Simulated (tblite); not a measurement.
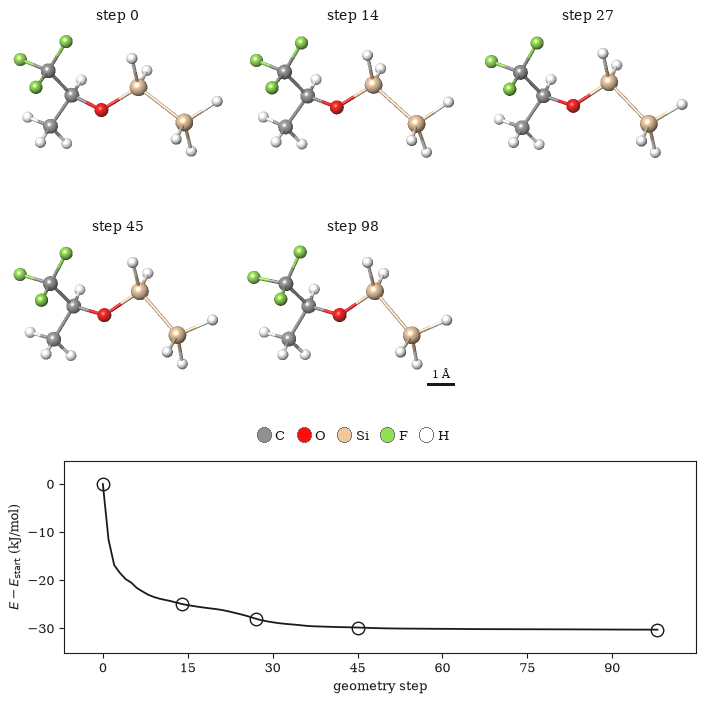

Frames of a relaxation of C$_{3}$H$_{9}$F$_{3}$OSi$_{2}$, marked on the history of the run. The picture is a ball-and-stick view, seen at a tilt.

These are results of GFN2-xTB geometry optimisation, gas phase in tblite, not measurements. 

> Describe the path.

After 98 geometry steps the energy has fallen by 30.3 kJ/mol. The largest move after the best rigid fit is that of an H atom, 0.42 Å. By element the largest moves are H 0.42 Å, F 0.39 Å, O 0.30 Å, Si 0.30 Å, C 0.14 Å. Near-neighbour distances that change, for instance: C–O 1.454 → 1.381 Å, H–Si 1.495 → 1.468 Å, C–F 1.365 → 1.341 Å, C–H 1.107 → 1.086 Å. Bond angles that change, for instance: O–Si–Si 111.6° → 98.7°, C–O–Si 120.2° → 129.6°, Si–Si–H 110.0° → 117.1°. Cost: 0.68 s on 1 thread of Arm Neoverse V2, with other jobs on the host. From step 0 to 14: an H atom moves most (0.15 Å), energy −24.9 kJ/mol. From step 14 to 27: an H atom moves most (0.24 Å), energy −3.04 kJ/mol. From step 27 to 45: an H atom moves most (0.18 Å), energy −1.84 kJ/mol. From step 45 to 98: an F atom moves most (0.18 Å), energy −0.45 kJ/mol.

| step | E − E(0), kJ/mol |
| --- | --- |
| 0 | 0.00 |
| 1 | -11.52 |
| 2 | -16.83 |
| 3 | -18.45 |
| 4 | -19.72 |
| 5 | -20.46 |
| 6 | -21.58 |
| 7 | -22.31 |
| 8 | -22.99 |
| 9 | -23.46 |
| 10 | -23.82 |
| 15 | -25.16 |
| 19 | -25.84 |
| 24 | -26.96 |
| 29 | -28.52 |
| 33 | -29.13 |
| 38 | -29.58 |
| 42 | -29.73 |
| 47 | -29.89 |
| 52 | -30.01 |
| 56 | -30.05 |
| 61 | -30.09 |
| 66 | -30.14 |
| 70 | -30.15 |
| 75 | -30.17 |
| 79 | -30.18 |
| 84 | -30.20 |
| 89 | -30.22 |
| 93 | -30.24 |
| 98 | -30.26 |
